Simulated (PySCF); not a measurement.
# C5H8O2: a tour of settings, part 2 of 2

PySCF 2.14.0. Atoms count from 0.

## 4. NMR shieldings: PBE0/pcSseg-1

Job settings and geometry (Å):

```
{"job": {"kind": "nmr", "xc": "PBE0", "basis": "pcSseg-1", "pop": true, "scf": {"aux": "def2-qzvpp-jkfit"}}, "charge": 0, "multiplicity": 1}
C     -2.385121    -0.639616     0.858065
O     -1.060215    -0.244352     0.595915
C     -0.584276    -0.564577    -0.638192
C      0.690526    -0.408116    -0.975602
C      1.730801     0.141158    -0.045820
C      1.981514     1.593359    -0.345621
O      3.054290     2.090800    -0.537426
H     -2.632490    -0.255213     1.845879
H     -2.481632    -1.730431     0.860506
H     -3.079288    -0.221171     0.121787
H     -1.308682    -0.962498    -1.340485
H      1.003487    -0.651924    -1.977045
H      2.666566    -0.414626    -0.124576
H      1.348928     0.082108     0.976372
H      1.051178     2.193089    -0.385154
```

With the program's defaults for keys left out, this is: GIAO PBE0/pcSseg-1 NMR shielding, non-relativistic, gas phase.

Standard output:

```text
final grid: 121432 points
cycle   1  E = -345.1659734825  dE =  1.022e+00  |g| = 8.605e-01  |ddm| = 3.362e+00
cycle   2  E = -344.7997583411  dE =  3.662e-01  |g| = 1.630e+00  |ddm| = 2.054e+00
cycle   3  E = -345.3020909162  dE = -5.023e-01  |g| = 1.927e-01  |ddm| = 1.552e+00
cycle   4  E = -345.3089886417  dE = -6.898e-03  |g| = 8.523e-02  |ddm| = 2.046e-01
cycle   5  E = -345.3103866767  dE = -1.398e-03  |g| = 1.986e-02  |ddm| = 6.528e-02
cycle   6  E = -345.3104715203  dE = -8.484e-05  |g| = 5.329e-03  |ddm| = 1.732e-02
cycle   7  E = -345.3104771943  dE = -5.674e-06  |g| = 2.023e-03  |ddm| = 5.050e-03
cycle   8  E = -345.3104779584  dE = -7.642e-07  |g| = 6.565e-04  |ddm| = 1.986e-03
cycle   9  E = -345.3104780483  dE = -8.986e-08  |g| = 2.060e-04  |ddm| = 8.251e-04
cycle  10  E = -345.3104780576  dE = -9.240e-09  |g| = 3.012e-05  |ddm| = 1.725e-04
cycle  11  E = -345.3104780578  dE = -2.045e-10  |g| = 9.461e-06  |ddm| = 4.710e-05
converged SCF energy = -345.3104780578

GIAO shielding tensors (ppm)
atom      isotropic    diamagn.    paramagn.     s11        s22        s33       span
  0 C      126.461     242.544    -116.082     94.651    100.738    183.995     89.344
  1 O      239.002     400.640    -161.638    122.765    282.283    311.960    189.195
  2 C       29.669     254.084    -224.415    -66.868     65.369     90.505    157.373
  3 C       84.551     257.625    -173.074    -14.403    111.343    156.713    171.116
  4 C      142.375     249.854    -107.478    112.462    131.601    183.063     70.601
  5 C      -16.171     250.730    -266.901   -109.946    -23.917     85.350    195.296
  6 O     -356.925     392.868    -749.794   -957.738   -444.984    331.946   1289.685
  7 H       27.658      28.120      -0.462     23.952     25.746     33.278      9.326
  8 H       27.971      27.970       0.001     24.355     25.815     33.743      9.388
  9 H       27.912      28.189      -0.277     24.527     25.842     33.366      8.839
 10 H       25.307      31.836      -6.529     23.226     24.638     28.057      4.830
 11 H       27.138      32.237      -5.099     24.359     27.906     29.150      4.791
 12 H       29.148      30.082      -0.934     25.680     28.184     33.580      7.900
 13 H       28.075      31.390      -3.314     23.918     29.911     30.397      6.478
 14 H       22.220      29.503      -7.283     19.829     21.284     25.548      5.719
```

Run time: 24 s. Hardware: 1 thread of Intel Xeon at 2.60GHz, shared host; peak memory 0.84 GiB.

Key values: δ C5 203.1, C2 157.3, C3 102.4, C0 60.5, H14 9.50, H10 6.41 ppm.

## 5. Shielding tensors: HCTH407/pcSseg-1

Settings changed since step 4:

```diff
@@ -1,2 +1,2 @@
-{"job": {"kind": "nmr", "xc": "PBE0", "basis": "pcSseg-1", "pop": true, "scf": {"aux": "def2-qzvpp-jkfit"}}, "charge": 0, "multiplicity": 1}
+{"job": {"kind": "nmr", "xc": "HCTH407", "basis": "pcSseg-1", "pop": false, "scf": {"guess": "1e", "max_cycle": 52}}, "charge": -2, "multiplicity": 1}
 C     -2.385121    -0.639616     0.858065
```

With the program's defaults for keys left out, this is: GIAO HCTH407/pcSseg-1 NMR shielding, non-relativistic, gas phase.

Standard output:

```text
final grid: 121432 points
cycle   1  E = -103.0212114803  dE =  1.520e+02  |g| = 1.758e+01  |ddm| = 1.129e+02
cycle   2  E = -139.1618621181  dE = -3.614e+01  |g| = 1.937e+01  |ddm| = 1.131e+02
cycle   3  E = -240.2701252591  dE = -1.011e+02  |g| = 1.819e+01  |ddm| = 2.653e+01
cycle   4  E = -293.2901673974  dE = -5.302e+01  |g| = 9.330e+00  |ddm| = 3.953e+01
cycle   5  E = -273.7245068658  dE =  1.957e+01  |g| = 1.104e+01  |ddm| = 4.286e+01
cycle   6  E = -342.0083615391  dE = -6.828e+01  |g| = 3.510e+00  |ddm| = 2.799e+01
cycle   7  E = -333.5385371425  dE =  8.470e+00  |g| = 4.860e+00  |ddm| = 2.323e+01
cycle   8  E = -340.8942258775  dE = -7.356e+00  |g| = 2.789e+00  |ddm| = 2.587e+01
cycle   9  E = -345.0350277092  dE = -4.141e+00  |g| = 1.061e+00  |ddm| = 1.297e+01
cycle  10  E = -344.8037079858  dE =  2.313e-01  |g| = 1.291e+00  |ddm| = 1.557e+01
[... 32 cycles left out ...]
cycle  43  E = -345.2650123047  dE =  5.962e-02  |g| = 4.785e-01  |ddm| = 1.077e+00
cycle  44  E = -345.2738864419  dE = -8.874e-03  |g| = 4.562e-01  |ddm| = 6.769e-01
cycle  45  E = -345.2841200022  dE = -1.023e-02  |g| = 4.319e-01  |ddm| = 2.154e-01
cycle  46  E = -345.2705133419  dE =  1.361e-02  |g| = 4.583e-01  |ddm| = 3.392e-01
cycle  47  E = -345.2776566368  dE = -7.143e-03  |g| = 4.491e-01  |ddm| = 4.393e-01
cycle  48  E = -345.2543280781  dE =  2.333e-02  |g| = 5.003e-01  |ddm| = 3.899e-01
cycle  49  E = -345.1086938717  dE =  1.456e-01  |g| = 6.384e-01  |ddm| = 1.504e+01
cycle  50  E = -345.1736515599  dE = -6.496e-02  |g| = 4.944e-01  |ddm| = 8.365e+00
cycle  51  E = -345.3345226224  dE = -1.609e-01  |g| = 3.267e-01  |ddm| = 1.524e+01
cycle  52  E = -345.2836242771  dE =  5.090e-02  |g| = 4.419e-01  |ddm| = 1.188e+00
SCF not converged, last energy = -345.2836242771
```

It took 78 s on 1 thread of Intel Xeon at 2.60GHz, shared host; peak memory 0.5 GiB.

**What went wrong.** After 52 cycles the gradient is still 4.4e-01, from the 1e guess. Besides, the charge was set to -2 in this input. Cure: restore the charge. Numbers printed on the way are no properties of the molecule.

## 6. Shielding tensors: HF/6-31++G**

Settings changed since step 5:

```diff
@@ -1,2 +1,2 @@
-{"job": {"kind": "nmr", "xc": "HCTH407", "basis": "pcSseg-1", "pop": false, "scf": {"guess": "1e", "max_cycle": 52}}, "charge": -2, "multiplicity": 1}
+{"job": {"kind": "nmr", "xc": "HF", "basis": "6-31++G**", "pop": false}, "charge": 0, "multiplicity": 1}
 C     -2.385121    -0.639616     0.858065
```

Level: GIAO HF/6-31++G** NMR shielding, non-relativistic, gas phase.

Standard output:

```text
final grid: 121432 points
cycle   1  E = -343.5206714383  dE =  1.580e+00  |g| = 8.246e-01  |ddm| = 4.466e+00
cycle   2  E = -343.6277217205  dE = -1.071e-01  |g| = 5.940e-01  |ddm| = 2.018e+00
cycle   3  E = -343.6932695991  dE = -6.555e-02  |g| = 9.029e-02  |ddm| = 9.801e-01
cycle   4  E = -343.6961230196  dE = -2.853e-03  |g| = 3.255e-02  |ddm| = 2.915e-01
cycle   5  E = -343.6964896408  dE = -3.666e-04  |g| = 9.984e-03  |ddm| = 9.233e-02
cycle   6  E = -343.6965544027  dE = -6.476e-05  |g| = 5.200e-03  |ddm| = 4.357e-02
cycle   7  E = -343.6965719962  dE = -1.759e-05  |g| = 1.700e-03  |ddm| = 2.483e-02
cycle   8  E = -343.6965738357  dE = -1.839e-06  |g| = 5.301e-04  |ddm| = 7.127e-03
cycle   9  E = -343.6965739774  dE = -1.417e-07  |g| = 1.716e-04  |ddm| = 2.112e-03
cycle  10  E = -343.6965739930  dE = -1.567e-08  |g| = 5.304e-05  |ddm| = 7.473e-04
cycle  11  E = -343.6965739953  dE = -2.273e-09  |g| = 2.054e-05  |ddm| = 2.454e-04
cycle  12  E = -343.6965739958  dE = -4.899e-10  |g| = 1.128e-05  |ddm| = 7.956e-05
converged SCF energy = -343.6965739958

GIAO shielding tensors (ppm)
atom      isotropic    diamagn.    paramagn.     s11        s22        s33       span
  0 C      149.473     233.728     -84.256    122.508    128.032    197.878     75.371
  1 O      294.955     397.329    -102.374    209.299    329.334    346.233    136.934
  2 C       56.227     262.098    -205.870    -48.332     97.133    119.881    168.213
  3 C      105.059     267.165    -162.106      3.073    134.650    177.455    174.383
  4 C      165.864     251.924     -86.060    143.156    156.268    198.168     55.013
  5 C        9.532     252.706    -243.174    -86.216      0.229    114.583    200.800
  6 O     -268.871     385.048    -653.919   -786.951   -398.944    379.283   1166.234
  7 H       28.318      27.917       0.401     24.193     26.373     34.389     10.196
  8 H       28.698      26.681       2.017     24.915     26.530     34.650      9.735
  9 H       28.670      26.173       2.497     25.013     26.607     34.389      9.377
 10 H       25.840      32.625      -6.785     23.229     25.206     29.084      5.855
 11 H       27.592      32.086      -4.493     24.557     28.285     29.935      5.378
 12 H       29.701      29.382       0.319     25.731     28.514     34.857      9.125
 13 H       28.719      33.779      -5.060     24.013     30.616     31.530      7.517
 14 H       23.118      30.086      -6.969     20.856     22.137     26.359      5.503
```

Run time: 9.3 s. Hardware: 1 thread of Intel Xeon at 2.60GHz, shared host; peak memory 0.76 GiB.

This run: δ C5 194.0, C2 147.3, C3 98.5, C0 54.0, H14 9.19, H10 6.47 ppm.

## 7. Run by run: NMR shifts

Shifts (ppm) of some atoms, chosen among heavy atoms and hydrogens apart, means over like atoms, with basis size and wall time:

| run | C5 | C2 | C4 | H14 | H12 | O6 | O1 | functions | time |
| --- | --- | --- | --- | --- | --- | --- | --- | --- | --- |
| PBE0/6-31G | 194.6 | 145.6 | 42.9 | 10.65 | 3.46 | 662.7 | 74.3 | 79 | 22 s |
| PBE0/pcSseg-1 | 203.1 | 157.3 | 44.5 | 9.50 | 3.11 | 693.0 | 97.1 | 159 | 24 s |
| HF/6-31++G** | 194.0 | 147.3 | 37.6 | 9.19 | 3.10 | 606.9 | 43.0 | 174 | 9.3 s |

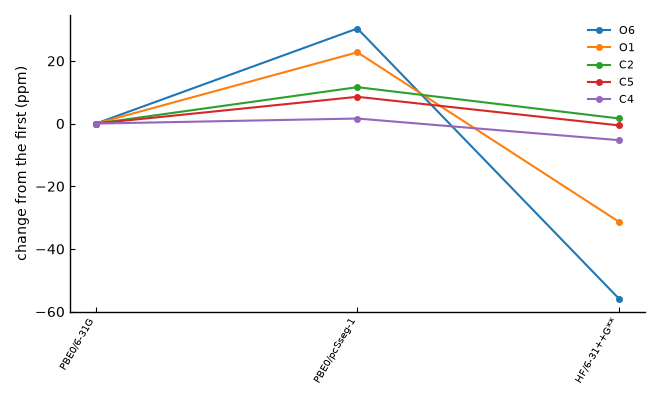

How five of the tabulated atoms move from run to run.

## 8. Summary of results

What follows sums up all 2 parts.

| quantity | value |
| --- | --- |
| largest coupling of the table (WP04/IGLO-II) | ¹J(C,H) C2–H10, 188.5 Hz |
| ¹³C shifts against TMS (PBE0/6-31G) | 194.6, 145.6, 97.9, 57.4, 42.9 ppm |
| ¹H shifts against TMS (PBE0/6-31G, means over atoms taken as alike) | 10.65, 6.54, 4.94, 4.06, 3.46 ppm |
| ¹⁷O shifts against H2O (PBE0/6-31G) | 662.7, 74.3 ppm |
| potential on the surface of density 0.002 e/bohr³, 1st and 99th percentile | -2.00 V and 1.25 V |
| range of the shift of O6 | 606.9 to 693.0 ppm |
| property runs in this session | 5, of which 1 failed and 0 gave unsound results |

In words: Single values in the summary come from the first sound run of each kind (WP04/IGLO-II; PBE0/6-31G), which need not be the best level. Of the pairs tabulated at WP04/IGLO-II, C2–H10 couples most strongly (188.5 Hz; Fermi contact 187.7 Hz). Couplings across rotatable bonds belong to this one conformer; where others are populated, the observed values are averages. At PBE0/6-31G: Shielding is most anisotropic at O6 (span 1338 ppm, paramagnetic term -728 ppm). At PBE0/6-31G, counted by nearest atom on the grid, the HOMO lies on C3 24 %; O1 21 %, the LUMO on C5 38 %; O6 30 %. Across the 3 runs the shift of O6 moves most, between 606.9 (HF/6-31++G**) and 693.0 ppm (PBE0/pcSseg-1).
